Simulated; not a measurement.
## Geometry relaxation of CH3Si

System: CH3Si, multiplicity 2.
Method: r2SCAN/def2-SVP, UKS.

Figures and captions count atoms from 1; the log counts them from 0 in places.

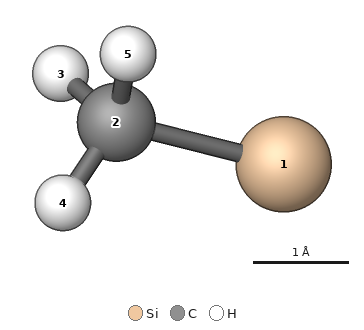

**Figure 1.** The structure as given in the input (ball-and-stick view, seen at a tilt; atoms are numbered from 1 in the order of the input). Bond lengths as drawn: C–H 1.09 to 1.10 Å and C–Si 1.90 Å.

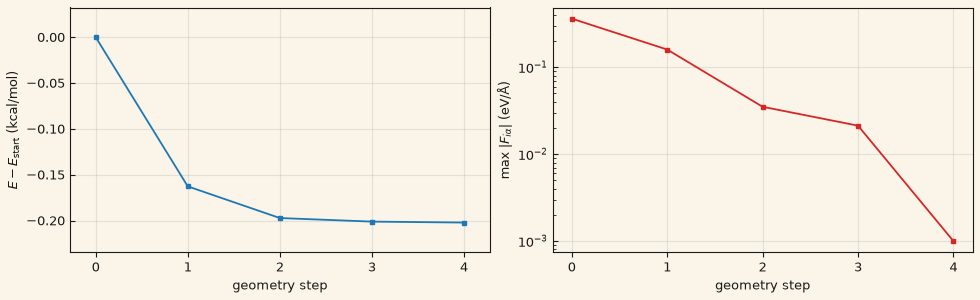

**Figure 2.** Progress of the relaxation, step by step (the first geometry is step 0 here and step 1 in the log).

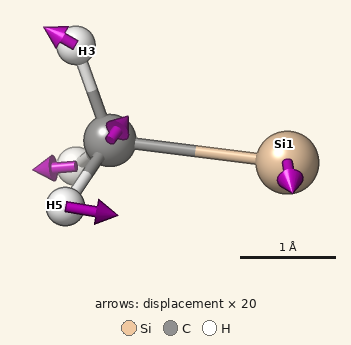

**Figure 3.** The starting structure with the displacements as pink arrows, magnified 20 times (ball-and-stick view, seen at a tilt). The two geometries are laid on each other by the best rigid fit. The atom that moves furthest after the best rigid fit is H5 (0.029 Å). By element the largest moves are H 0.029 Å, Si 0.026 Å, C 0.020 Å. Among the contacts that change: C2–H5 1.102 → 1.113 Å, C2–H3 1.095 → 1.104 Å. Among the angles that change: Si1–C2–H5 105.3° → 102.7°. Over 4 geometry steps the energy falls by 0.20 kcal/mol. The largest force component goes from 0.36 to 0.001 eV/Å. (Atoms are counted from 1 in the order of the input.)

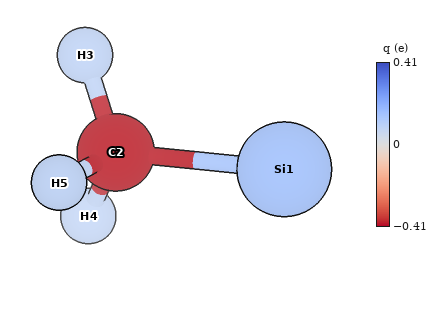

**Figure 4.** Mulliken charges, as the colour of each atom (ball-and-stick view, seen at a tilt; atoms are numbered from 1 in the order of the input). By element: Si +0.13, C −0.39 and H +0.08 to +0.09 e.

The input and output of the run follow.

### Input
```yaml
basis:
  gaussian:
    orbitals: def2-SVP
crystal:
  periodic: [false, false, false]
  atoms:
    - symbol: Si
      position_ang: [0.896800, -0.199700, -0.912800]
    - symbol: C
      position_ang: [0.601900, -1.069400, 0.746000]
    - symbol: H
      position_ang: [-0.455600, -1.193000, 1.001000]
    - symbol: H
      position_ang: [1.117900, -2.026600, 0.837300]
    - symbol: H
      position_ang: [1.028800, -0.397000, 1.507100]
magnetization:
  spin_polarized: true
  initial_magnetization: 1
hamiltonian:
  xc: {name: r2SCAN}
relax: {}
```

Launch command:
```bash
dft run job.yaml --threads 1 --pin off --max-ram 3480MiB --events-out events.jsonl --progress --plain --runs-dir runs
```

### The program's output
```
The last accepted step is kept in runs//last_step.txt (removed where the run ends without a failure and the disk answers)
Functional definition: r2SCAN
  name "r2SCAN"
  parameter k0 = 0.174
  parameter k1 = 0.065
  parameter a1 = 4.9479
  exchange = r2scan_x(k0 = k0, k1 = k1, a1 = a1)
  correlation = r2scan_c
528 factors; their error is unknown
mean field evaluation 1: about -8950.2576 eV, gradient 3.4e1 eV
mean field evaluation 2: about -8940.0890 eV, gradient 5.0e1 eV
mean field evaluation 4: about -8956.1957 eV, gradient 1.3e0 eV
mean field evaluation 8: about -8956.1728 eV, gradient 3.5e-2 eV
mean field evaluation 16: about -8956.1728 eV, gradient 7.2e-4 eV
mean field evaluation 32: about -8956.1728 eV, gradient 1.8e-5 eV
mean field -8956.17284244 eV, -329.1332812478 hartree, gradient 2.1e-6 eV, S^2 0.757703; 5 other end points of the search recorded, 0 dependent functions left out
the calculation of the forces begins
reference -8956.17285129 eV, -329.1332815729 hartree; 12, 11 occupied and 35, 36 virtual orbitals, 528 factors
relax step   1: F+E_penalty+E_count = -8956.17284244 eV  Δ(F+E_penalty+E_count) = +0.000e0 eV  max|allowed force component| = 3.625e-1 eV/Å  Δτ_max = 0.0000 Å  (124 SCF iters, accepted)
these checks for a lower state are left out or cut short: starts, cluster_reference, orbital_swaps, neighbouring_geometries, increment
528 factors; their error is unknown
mean field evaluation 64: about -8956.1799 eV, gradient 4.3e-4 eV
mean field -8956.17989770 eV, -329.1335405236 hartree, gradient 8.4e-8 eV, S^2 0.757730; 0 other end points of the search recorded, 0 dependent functions left out
the calculation of the forces begins
reference -8956.17990657 eV, -329.1335408498 hartree; 12, 11 occupied and 35, 36 virtual orbitals, 528 factors
relax step   2: F+E_penalty+E_count = -8956.17989770 eV  Δ(F+E_penalty+E_count) = -7.055e-3 eV  max|allowed force component| = 1.598e-1 eV/Å  Δτ_max = 0.0130 Å  (99 SCF iters, accepted)
these checks for a lower state are left out or cut short: starts, cluster_reference, orbital_swaps, neighbouring_geometries, increment
528 factors; their error is unknown
mean field -8956.18139579 eV, -329.1335955776 hartree, gradient 7.4e-7 eV, S^2 0.757769; 0 other end points of the search recorded, 0 dependent functions left out
the calculation of the forces begins
reference -8956.18140468 eV, -329.1335959044 hartree; 12, 11 occupied and 35, 36 virtual orbitals, 528 factors
relax step   3: F+E_penalty+E_count = -8956.18139579 eV  Δ(F+E_penalty+E_count) = -1.498e-3 eV  max|allowed force component| = 3.509e-2 eV/Å  Δτ_max = 0.0115 Å  (93 SCF iters, accepted)
these checks for a lower state are left out or cut short: starts, cluster_reference, orbital_swaps, neighbouring_geometries, increment
528 factors; their error is unknown
mean field evaluation 96: about -8956.1816 eV, gradient 2.4e-5 eV
mean field -8956.18156493 eV, -329.1336017933 hartree, gradient 7.3e-7 eV, S^2 0.757790; 0 other end points of the search recorded, 0 dependent functions left out
the calculation of the forces begins
reference -8956.18157382 eV, -329.1336021201 hartree; 12, 11 occupied and 35, 36 virtual orbitals, 528 factors
relax step   4: F+E_penalty+E_count = -8956.18156493 eV  Δ(F+E_penalty+E_count) = -1.691e-4 eV  max|allowed force component| = 2.127e-2 eV/Å  Δτ_max = 0.0060 Å  (85 SCF iters, accepted)
these checks for a lower state are left out or cut short: starts, cluster_reference, orbital_swaps, neighbouring_geometries, increment
528 factors; their error is unknown
mean field -8956.18161043 eV, -329.1336034652 hartree, gradient 3.1e-7 eV, S^2 0.757803; 0 other end points of the search recorded, 0 dependent functions left out
the calculation of the forces begins
reference -8956.18161932 eV, -329.1336037920 hartree; 12, 11 occupied and 35, 36 virtual orbitals, 528 factors
relax step   5: F+E_penalty+E_count = -8956.18161043 eV  Δ(F+E_penalty+E_count) = -4.550e-5 eV  max|allowed force component| = 9.993e-4 eV/Å  Δτ_max = 0.0036 Å  (84 SCF iters, accepted)
528 factors; their error is unknown
mean field evaluation 128: about -8956.1816 eV, gradient 3.6e-3 eV
mean field evaluation 160: about -8956.0689 eV, gradient 3.1e-4 eV
mean field -8956.18161043 eV, -329.1336034652 hartree, gradient 3.1e-7 eV, S^2 0.757803; 6 other end points of the search recorded, 0 dependent functions left out
the calculation of the forces begins
reference -8956.18161932 eV, -329.1336037920 hartree; 12, 11 occupied and 35, 36 virtual orbitals, 528 factors
Total energy: -8956.18161932 eV, -329.1336037920 hartree
Atom 0 at     0.907126    -0.177028    -0.907291 Å, force     0.000046    -0.000488     0.000692 eV/Å
Atom 1 at     0.593124    -1.079846     0.731300 Å, force     0.000965     0.000298     0.000684 eV/Å
Atom 2 at    -0.466392    -1.201207     1.016014 Å, force     0.000025     0.000361     0.000241 eV/Å
Atom 3 at     1.120519    -2.041267     0.857429 Å, force    -0.000037    -0.000099    -0.000823 eV/Å
Atom 4 at     1.035423    -0.386351     1.481148 Å, force    -0.000999    -0.000072    -0.000794 eV/Å
Dipole moment:    -0.041747    -0.125853     0.248447 e Å
```

### Trajectory as extended XYZ (Å, eV, eV/Å), 5 frames, from step=1 to step=5
```
5
Properties=species:S:1:pos:R:3:forces:R:3 step=1 energy=-8956.17284
Si    0.8968   -0.1997   -0.9128    0.0277   0.0818  -0.0598
C     0.6019   -1.0694    0.7460   -0.0754   0.1622  -0.3610
H    -0.4556   -1.1930    1.0010   -0.2836  -0.0518   0.1140
H     1.1179   -2.0266    0.8373    0.1948  -0.3625   0.1182
H     1.0288   -0.3970    1.5071    0.1365   0.1703   0.1886
5
Properties=species:S:1:pos:R:3:forces:R:3 step=2 energy=-8956.17990
Si    0.8999   -0.1895   -0.9148    0.0138   0.0278   0.0052
C     0.5992   -1.0721    0.7396   -0.0477   0.0190  -0.1598
H    -0.4623   -1.1957    1.0063   -0.0703  -0.0206   0.0452
H     1.1208   -2.0351    0.8468    0.0496  -0.0976   0.0493
H     1.0322   -0.3932    1.5007    0.0546   0.0713   0.0601
5
Properties=species:S:1:pos:R:3:forces:R:3 step=3 energy=-8956.18140
Si    0.9043   -0.1801   -0.9131    0.0007  -0.0092   0.0351
C     0.5956   -1.0764    0.7334   -0.0123  -0.0200  -0.0207
H    -0.4657   -1.1996    1.0129    0.0166   0.0020  -0.0003
H     1.1209   -2.0403    0.8553   -0.0080   0.0177  -0.0020
H     1.0347   -0.3894    1.4902    0.0031   0.0095  -0.0122
5
Properties=species:S:1:pos:R:3:forces:R:3 step=4 energy=-8956.18157
Si    0.9062   -0.1780   -0.9099   -0.0016  -0.0082   0.0213
C     0.5940   -1.0786    0.7322   -0.0029  -0.0092  -0.0098
H    -0.4664   -1.2007    1.0151    0.0127   0.0017  -0.0023
H     1.1208   -2.0412    0.8566   -0.0076   0.0150  -0.0019
H     1.0351   -0.3873    1.4846   -0.0006   0.0007  -0.0073
5
Properties=species:S:1:pos:R:3:forces:R:3 step=5 energy=-8956.18161
Si    0.9071   -0.1770   -0.9073    0.0000  -0.0005   0.0007
C     0.5931   -1.0798    0.7313    0.0010   0.0003   0.0007
H    -0.4664   -1.2012    1.0160    0.0000   0.0004   0.0002
H     1.1205   -2.0413    0.8574    0.0000  -0.0001  -0.0008
H     1.0354   -0.3864    1.4811   -0.0010  -0.0001  -0.0008
```

### Summary

- outcome: converged
- total energy: −329.133604 hartree
- basis functions: 47
- largest force: 0.001 eV/Å
- ⟨S²⟩: 0.758
- SCF solution under orbital rotations: stable
- dipole moment: 1.35 D
- hardware: 1 thread of Arm Neoverse V1, 24 GiB of memory available, shared host
- wall time: 39 s
- peak memory: 0.14 GiB
